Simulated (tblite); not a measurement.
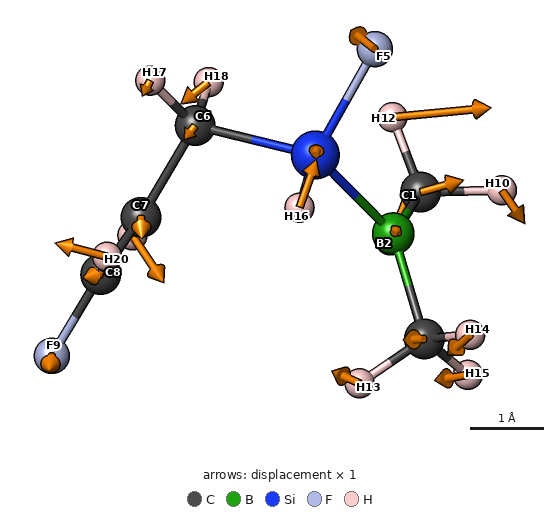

A relaxation of C5H11BF2Si. The starting structure is drawn; orange arrows show the displacements, at their true length. The two geometries are superimposed by the best rigid fit.

A ball-and-stick model, seen at a tilt.

These are results of GFN2-xTB geometry optimisation, gas phase (tblite 0.8.0), not measurements. 

Atoms of which element are displaced furthest, and by how much?

Hydrogen: up to 1.49 Å, against 0.77 Å for fluorine.

What did the optimiser do to the structure, and how much energy did it gain?

An H atom moves most after the best rigid fit: 1.49 Å. By element the largest moves are H 1.49 Å, F 0.77 Å, C 0.65 Å, Si 0.25 Å, B 0.19 Å. Near-neighbour distances that change, for instance: F–Si 1.702 → 1.636 Å, C–Si 1.874 → 1.931 Å, C–H 1.119 → 1.089 Å, C–C 1.507 → 1.480 Å. Among the angles between lasting bonds that change: B–Si–H 110.1° → 120.5°, F–Si–H 108.7° → 100.8°, F–C–H 119.7° → 111.9°. Among other motions, groups turn about B–Si by about 40°, B–C by about 35°, C–C by about 35°. After 207 geometry steps the energy has fallen by 43.4 kJ/mol. The run took 1.4 s on 1 thread of Arm Neoverse V2 (shared host).
